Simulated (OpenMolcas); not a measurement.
# Multiconfigurational calculation for Ti³⁺ complex

Ti³⁺ with 6 ligands (Br; octahedron, 2.58 Å), embedded in Cs2NaYBr6 by model potentials and point charges, whose field is part of the energies. Computed at this level: state-averaged CASSCF, active space 1 electron in the shell 3d, basis ANO-RCC-VTZP on the metal and ANO-RCC-VDZP on the ligands, DKH2 scalar Hamiltonian, spin-orbit coupling by RASSI with atomic mean-field integrals (OpenMolcas).

The input:
```
&GATEWAY
Basis set
Ti.ANO-RCC-VTZP.
Ti1 0.0 0.0 0.0 Angstrom
End of basis
Basis set
Br.ANO-RCC-VDZP.
L1 2.580000 0.000000 0.000000 Angstrom
L2 0.000000 2.580000 0.000000 Angstrom
L3 0.000000 0.000000 2.580000 Angstrom
End of basis
Basis set
Na.EMB-AIMP.Al-Abdalla.7s4p.1s1p.ECP.Cs2NaYBr6.
PseudoCharge
* 3 symmetry-unique lattice sites within 7.6 angstrom
End of basis
Basis set
Cs.EMB-AIMP.Al-Abdalla.0s.0s.ECP.Cs2NaYBr6.
PseudoCharge
* 4 symmetry-unique lattice sites within 7.6 angstrom
End of basis
Basis set
Br.EMB-AIMP.Al-Abdalla.0s.0s.ECP.Cs2NaYBr6.
PseudoCharge
* 12 symmetry-unique lattice sites within 7.6 angstrom
End of basis
Symmetry
XYZ
AngMom=0.0 0.0 0.0
AMFI
RICD
XField
1570 Angstrom 0
* Evjen-weighted lattice charges
&SEWARD
&RASSCF
FileOrb=start.orb
Symmetry=1
Spin=2
nActEl=1 0 0
Inactive=57 60
Ras2=5 0
CIRoot=5 5 1
SDav=5
CIMx=300
Iter=150 100
PrWF=0.3
OrbListing=Nothing
MaxOrb=0
LevShft=1.0
>>> COPY $Project.JobIph JOB001
&RASSI
NrOfJobIphs=1 5
1 2 3 4 5
IphNames
JOB001
EJob
SpinOrbit
DIPRint=1.0
SOCoupling=1000.0
Subsets=2
Property=9
'ANGMOM' 1 'ANGMOM' 2 'ANGMOM' 3 'MLTPL  1' 1 'MLTPL  1' 2 'MLTPL  1' 3
'AMFI' 1 'AMFI' 2 'AMFI' 3
SOProperty=3
'ANGMOM' 1 'ANGMOM' 2 'ANGMOM' 3
```

The file start.orb holds starting orbitals from an earlier step. A driver script formed the levels outside the program, from RASSI's spin-orbit matrix and the active-space energies, averaged over the components of each term or state.

Run as:
```bash
OMP_NUM_THREADS=1 MOLCAS_MEM=2457 MOLCAS_PROJECT=a pymolcas a.inp > a.log  # once for each step of the input, in one work folder
```

The program's output (extracts):
```
--- SEWARD ---
Basis set label: TI.ANO-RCC...6S5P3D2F1G.

      Electronic valence basis set:
      ------------------
      Associated Effective Charge  22.000000 au
      Associated Actual Charge     22.000000 au
      Nuclear Model: Point charge

      Shell  nPrim  nBasis  Cartesian Spherical Contaminant
         s      21       6        X
         p      15       5        X
         d      10       3                 X
         f       6       2                 X
         g       4       1                 X
                  Relativistic Douglas-Kroll-Hess integrals:
                    - DKH order of Hamiltonian: 2
                    - DKH order of Properties : 0
                  Atomic mean-field integrals
--- RASSCF ---
Wave function specifications:
      -----------------------------

      Number of closed shell electrons         234
      Number of electrons in active shells       1
      Max number of holes in RAS1 space          0
      Max nr of electrons in RAS3 space          0
      Number of inactive orbitals              117
      Number of active orbitals                  5
      Number of secondary orbitals             123
      Spin quantum number                      0.5
      State symmetry                             1
Orbital specifications:
      -----------------------

      Symmetry species                           1   2
                                                ag  au
      Frozen orbitals                            0   0
      Inactive orbitals                         57  60
      Active orbitals                            5   0
      RAS1 orbitals                              0   0
      RAS2 orbitals                              5   0
      RAS3 orbitals                              0   0
      Secondary orbitals                        61  62
      Deleted orbitals                           0   0
      Number of basis functions                123 122
      Number of CSFs                             5
      Number of root(s) required                 5
      Iter CI   SX   CI       RASSCF       Energy    max ROT     max BLB   max BLB  Level Ln srch  Step   QN
          iter iter root      energy       change     param      element    value   shift minimum  type update
 Nr of preliminary CI iterations:   1
      Total energies have been shifted. Add               -16000.00 au
        1   1   17    0  -479.26934675    0.00E+00  -9.66E-02   13  61 2  2.04E-01*  0.95   0.00    SX    NO
        2   1   17    0  -479.68966014   -4.20E-01* -6.60E-02   52  60 1  1.35E-01*  0.72   0.00    SX    NO
        3   1   15    0  -479.80011989   -1.10E-01* -3.42E-02   52  60 1  7.65E-02*  0.76   0.00    SX    NO
        4   1   15    0  -479.82458722   -2.45E-02*  1.97E-02   52  60 1  4.61E-02*  0.78   0.00    SX    NO
        5   1   15    0  -479.83241401   -7.83E-03*  2.53E-02   52  60 1  2.93E-02*  0.79   2.46    LS   YES
        6   1   14    0  -479.83666630   -4.25E-03*  9.67E-03   52  60 1  5.94E-03*  0.81   1.13    QN   YES
        7   1   13    0  -479.83732958   -6.63E-04*  6.89E-03   10  63 1 -3.50E-03*  0.80   1.74    LS   YES
        8   1   13    0  -479.83747442   -1.45E-04* -9.41E-04    6  73 2 -3.65E-03*  0.80   1.03    QN   YES
        9   1   12    0  -479.83756484   -9.04E-05* -4.87E-04   52  60 1  1.09E-03*  0.80   1.52    LS   YES
       10   1   12    0  -479.83757683   -1.20E-05* -6.57E-04    3  84 1 -1.74E-03*  0.80   1.01    QN   YES
       11   1   11    0  -479.83758878   -1.19E-05* -5.95E-04   52  60 1  6.21E-04*  0.80   1.91    LS   YES
       12   1   11    0  -479.83759229   -3.52E-06* -2.11E-04    3  84 1  7.29E-04*  0.80   1.00    QN   YES
       13   1   10    0  -479.83759395   -1.65E-06* -1.63E-04   13  58 1  2.57E-04*  0.80   1.77    LS   YES
       14   1    9    0  -479.83759433   -3.86E-07* -1.28E-04    3  73 2 -4.91E-04*  0.80   1.01    QN   YES
       15   1    8    0  -479.83759469   -3.51E-07* -7.16E-05    3  73 2 -1.22E-04*  0.80   1.56    LS   YES
       16   1    8    0  -479.83759473   -4.76E-08* -1.07E-04    2  72 2  8.47E-05   0.80   2.50    LS   YES
       17   1    9    0  -479.83759466    7.72E-08* -5.29E-05    2  72 2  3.95E-04*  0.80   0.13    QN   YES
       18   1    8    0  -479.83759479   -1.31E-07* -3.73E-05    2  72 2  1.52E-04*  0.80   1.27    QN   YES
       19   1    7    0  -479.83759480   -1.18E-08* -1.56E-05   10  63 1  1.91E-05   0.80   0.55    QN   YES
       20   1    6    0  -479.83759480   -5.85E-09   1.06E-05    1  71 2 -1.69E-05   0.80   1.14    QN   YES
      Convergence after 20 iterations
       21   1    6    0  -479.83759481   -1.26E-09   1.06E-05    2  72 2 -5.18E-06   0.80   1.14    QN   YES
      Natural orbitals and occupation numbers for root  1
      sym 1:   1.000000   0.000000   0.000000   0.000000   0.000000
      Natural orbitals and occupation numbers for root  2
      sym 1:   0.000000   1.000000   0.000000   0.000000  -0.000000
      Natural orbitals and occupation numbers for root  3
      sym 1:  -0.000000   1.000000   0.000000  -0.000000  -0.000000
::    RASSCF root number  1 Total energy: -16479.85654204
::    RASSCF root number  2 Total energy: -16479.85654204
::    RASSCF root number  3 Total energy: -16479.85654204
::    RASSCF root number  4 Total energy: -16479.80917395
::    RASSCF root number  5 Total energy: -16479.80917395
--- RASSI ---
SPIN-FREE ENERGIES:
  (Shifted by EMIN (a.u.) =     -16479.8565420429)

 SF State       Relative EMIN(au)   Rel lowest level(eV)    D:o, cm**(-1)

     1             0.0000000000        0.0000000000              0.0000
     2             0.0000000000        0.0000000000              0.0000
     3             0.0000000005        0.0000000125              0.0001
     4             0.0473680909        1.2889514172          10396.0943
     5             0.0473680914        1.2889514315          10396.0944
     Dipole printing threshold changed to   1.00000000E+00
Eigenvalues of complex Hamiltonian:
   -----------------------------------
  (Shifted by EMIN (a.u.) =     -16479.8565420429)

 SO State       Relative EMIN(au)   Rel lowest level(eV)    D:o, cm**(-1)

     1            -0.0004023154        0.0000000000              0.0000
     2            -0.0004023154        0.0000000000              0.0000
     3            -0.0004023151        0.0000000083              0.0001
     4            -0.0004023151        0.0000000083              0.0001
     5             0.0008014705        0.0327566826            264.2005
     6             0.0008014705        0.0327566826            264.2005
     7             0.0473696712        1.2999419783          10484.7391
     8             0.0473696712        1.2999419783          10484.7391
     9             0.0473696717        1.2999419926          10484.7393
    10             0.0473696717        1.2999419926          10484.7393
Weights of the five most important spin-orbit-free states for each spin-orbit state.

 SO State  Total energy (au)           Spin-free states, spin, and weights
 -------------------------------------------------------------------------------------------------------
    1        -0.000402       2 0.5  0.5019    1 0.5  0.4980    4 0.5  0.0000    3 0.5  0.0000    5 0.5  0.0000
    2        -0.000402       2 0.5  0.5017    1 0.5  0.4983    4 0.5  0.0000    3 0.5  0.0000    5 0.5  0.0000
    3        -0.000402       3 0.5  0.6666    1 0.5  0.1683    2 0.5  0.1650    5 0.5  0.0000    4 0.5  0.0000
    4        -0.000402       3 0.5  0.6666    1 0.5  0.1686    2 0.5  0.1647    5 0.5  0.0000    4 0.5  0.0000
    5         0.000801       3 0.5  0.3333    2 0.5  0.3333    1 0.5  0.3333    5 0.5  0.0000    4 0.5  0.0000
    6         0.000801       3 0.5  0.3333    2 0.5  0.3333    1 0.5  0.3333    5 0.5  0.0000    4 0.5  0.0000
    7         0.047370       4 0.5  1.0000    1 0.5  0.0000    2 0.5  0.0000    3 0.5  0.0000    5 0.5  0.0000
    8         0.047370       4 0.5  1.0000    1 0.5  0.0000    2 0.5  0.0000    3 0.5  0.0000    5 0.5  0.0000
    9         0.047370       5 0.5  1.0000    3 0.5  0.0000    2 0.5  0.0000    1 0.5  0.0000    4 0.5  0.0000
   10         0.047370       5 0.5  1.0000    3 0.5  0.0000    2 0.5  0.0000    1 0.5  0.0000    4 0.5  0.0000
 -------------------------------------------------------------------------------------------------------
```

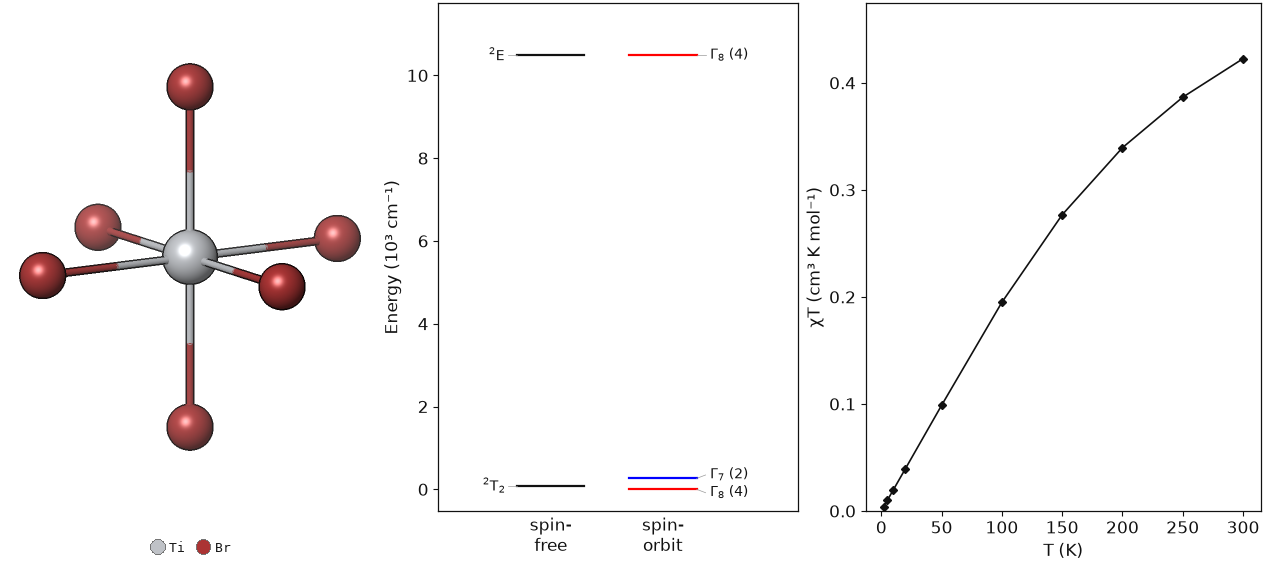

Figure 1. Ti³⁺ (3d) as a dopant in Cs₂NaYBr₆, a cluster with its 6 nearest Br⁻ at 2.580 Å (octahedron) embedded in model potentials and point charges; the geometry was set, not optimised, and its levels and susceptibility. Labels give the representation in O, Td, D4 or D3 as the site allows (double group for half-integer spin) where it could be assigned and, in brackets, the degeneracy; spin-free states, where drawn, share the zero of the spin-orbit levels. Powder susceptibility by Van Vleck's formula. The ground level is Γ₈, 4-fold degenerate, 100 % from states of spin multiplicity 2. The next level lies at 264 cm⁻¹ (Γ₇). The lowest spin-free state is ²T₂; of the same spin there follows at 10,400 cm⁻¹ (²E) above it. A ligand-field fit to the spin-free states gives |10Dq| = 10,400 cm⁻¹. χT is close to 0 cm³ K mol⁻¹ at 2 K and 0.423 at 300 K, an effective moment of 1.84 μB. The active orbitals hold 87 to 96 % metal character (Löwdin), and the Mulliken charge of the metal is +0.81.

Summary:

- outcome: converged
- energy of the lowest spin-free term: −16479.85654 hartree
- energy of the lowest spin-orbit level: −16479.85694 hartree
- largest spread among components of a term: 0.0 cm⁻¹
- hardware: 1 thread of Arm Neoverse V1, 24 GiB of memory available, shared host
- wall time: 72 s
- peak memory: 0.28 GiB

Notes:

Limits: covalent bonds, ligand orbitals missing from the active space; the geometry is set by hand, with no relaxation.
